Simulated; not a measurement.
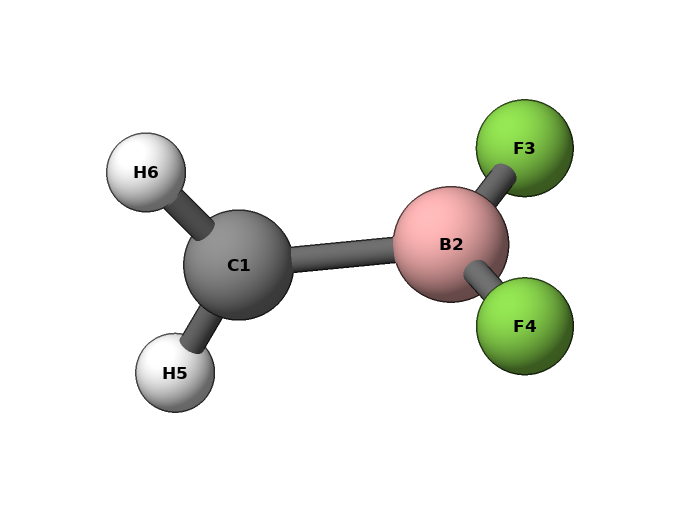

The questions are on Mulliken charges. Charge +1, singlet. Computed geometry: PBE0-D4/def2-TZVP optimisation. No frequency run is at hand to confirm it as a minimum. Method: RKS PBE0-D4/def2-TZVP.

**Which atom carries the highest charge (most positive or least negative)?**

B2 (0.56 e).

**And the lowest?**

F3, F4 (−0.09 e).

Give the Mulliken charges atom by atom.

| atom | value (e) |
| --- | --- |
| C1 | 0.08 |
| B2 | 0.56 |
| F3 | −0.09 |
| F4 | −0.09 |
| H5 | 0.28 |
| H6 | 0.28 |

Mulliken values depend strongly on the basis set and can even reverse the polarity of a bond.

Time and hardware: the PBE0-D4/def2-TZVP relaxation behind this (6 atoms in its input) needed 29 s on 2 threads of Arm Neoverse V1. The host was shared, and the program was a development build.
